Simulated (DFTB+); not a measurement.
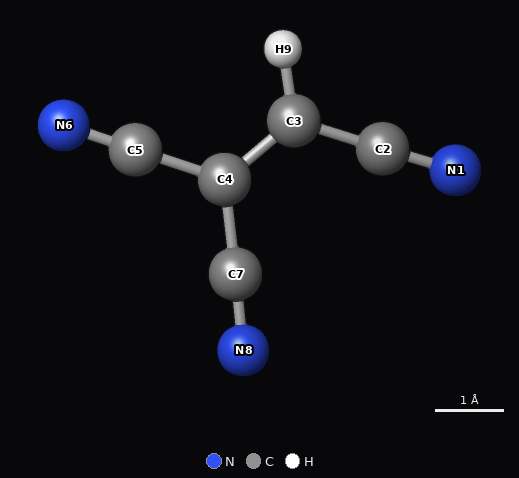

*The structure as given in the input (ball-and-stick view, seen at a tilt; atoms are numbered from 1 in the order of the input).*

Bond lengths as drawn: C–C 1.35 to 1.42 Å, C–H 1.08 Å and C–N 1.14 to 1.15 Å.

**Run report: C5HN3, single-point calculation**

C5HN3, SMILES N#CC=C(C#N)C#N, computed with DFTB2, R-SCC (DFTB+ 25.1).

The geometry comes from this level: GFN2-xTB.

Input file (dftb_in.hsd):
```
Geometry = GenFormat {
  <<< "start.gen"
}

Hamiltonian = DFTB {
  SCC = Yes
  SlaterKosterFiles = Type2FileNames {
    Prefix = "slakos/"
    Separator = ""
    Suffix = ".spl"
    LowerCaseTypeName = Yes
  }
  MaxAngularMomentum = {
    N = "p"
    C = "p"
    H = "s"
  }
  SCCTolerance = 0.001
}

Options = {
  WriteResultsTag = Yes
}

ParserOptions = {
  ParserVersion = 14
}
```

File start.gen:
```
9 C
N C H
   1  1      1.573350     -2.244400      1.168220
   2  2      1.279390     -1.228430      0.726260
   3  2      0.940960      0.023840      0.184490
   4  2     -0.318270      0.334860     -0.192920
   5  2     -0.638250      1.604890     -0.737370
   6  1     -0.890530      2.631650     -1.174970
   7  2     -1.403280     -0.572750     -0.074080
   8  1     -2.288870     -1.290940      0.019000
   9  3      1.745490      0.741280      0.081370
```

Run on 1 thread of AMD EPYC (Zen 3), 32 GiB of memory available, shared host.

Launch command:
```bash
dftb+ > run.log
```

What the program printed:
```
|  DFTB+ development version (commit: a23bfb2)

Reading input file 'dftb_in.hsd'
Parser version: 14

--------------------------------------------------------------------------------
Reading SK-files:
./slakos/nn.spl
./slakos/nc.spl
./slakos/nh.spl
./slakos/cc.spl
./slakos/ch.spl
./slakos/hh.spl
Done.

Processed input in HSD format written to 'dftb_pin.hsd'

Starting initialization...
--------------------------------------------------------------------------------
OpenMP threads:              1
Chosen random seed:          1221692892
Current stacksize:           unlimited
Mode:                        Static calculation
Self consistent charges:     Yes
SCC-tolerance:                 0.100000E-02
Max. scc iterations:                    100
Shell resolved Hubbard:      No
Spin polarisation:           No
Nr. of up electrons:            18.000000
Nr. of down electrons:          18.000000
Periodic boundaries:         No
Electronic solver:           Relatively robust
Mixer:                       Broyden mixer
Mixing parameter:                  0.200000
Nr. of chrg. vec. in memory:            100
Max. SCC-cycles:                        100
Electronic temperature:              0.100000E-07 H      0.272114E-06 eV
Initial charges:             Set automatically (system chrg:   0.000E+00)
Included shells:             N:  s, p
                             C:  s, p
                             H:  s
Extra options:
                             Mulliken analysis

--------------------------------------------------------------------------------

***  Geometry step: 0

 iSCC Total electronic   Diff electronic      SCC error
    1   -0.17072282E+02    0.00000000E+00    0.53531297E+00
    2   -0.17146617E+02   -0.17072282E+02    0.22243521E+00
    3   -0.17161563E+02   -0.74334642E-01    0.67583281E-01
    4   -0.17161602E+02   -0.14946324E-01    0.16466793E-01
    5   -0.17161665E+02   -0.38745646E-04    0.50580338E-02
    6   -0.17161668E+02   -0.63705671E-04    0.10068446E-02
    7   -0.17161668E+02   -0.23354651E-05    0.56475163E-03

Total Energy:                      -16.0341526068 H         -436.3115 eV
Extrapolated to 0K:                -16.0341526068 H         -436.3115 eV
Total Mermin free energy:          -16.0341526068 H         -436.3115 eV
Force related energy:              -16.0341526068 H         -436.3115 eV

--------------------------------------------------------------------------------
--------------------------------------------------------------------------------
SCC                                    +       0.01 ( 82.9%)       0.01 ( 85.7%)
--------------------------------------------------------------------------------
Missing                                +       0.00 ( 17.1%)       0.00 ( 14.3%)
Total                                  =       0.01 (100.0%)       0.01 (100.0%)
--------------------------------------------------------------------------------
```

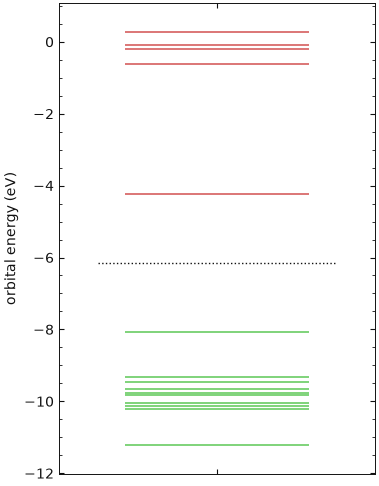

*Orbital energies near the frontier; the dotted line parts filled from empty levels, and levels within 0.02 eV of each other stand side by side.*

Highest filled −8.08 eV, lowest empty −4.24 eV, 3.84 eV apart.

Key numbers:

```json
{"quantity": "outcome", "value": "converged"}
{"quantity": "Mermin free energy", "value": "−16.034153 hartree"}
{"quantity": "basis functions", "value": "33"}
{"quantity": "HOMO", "value": "−8.08 eV"}
{"quantity": "LUMO", "value": "−4.24 eV"}
{"quantity": "dipole moment", "value": "1.96 D"}
{"quantity": "peak memory", "value": "0.071 GiB"}
```

Remarks:

Settings chosen away from the usual ones: scf_conv. These settings are looser than, or depart from, a standard set-up, so the numbers are not reference values for this system.

The DFTB+ run behind this (9 atoms in its input) took 0.08 s on one thread of AMD EPYC 7R43 (Zen 3). The machine was shared with other jobs, which can slow a run.
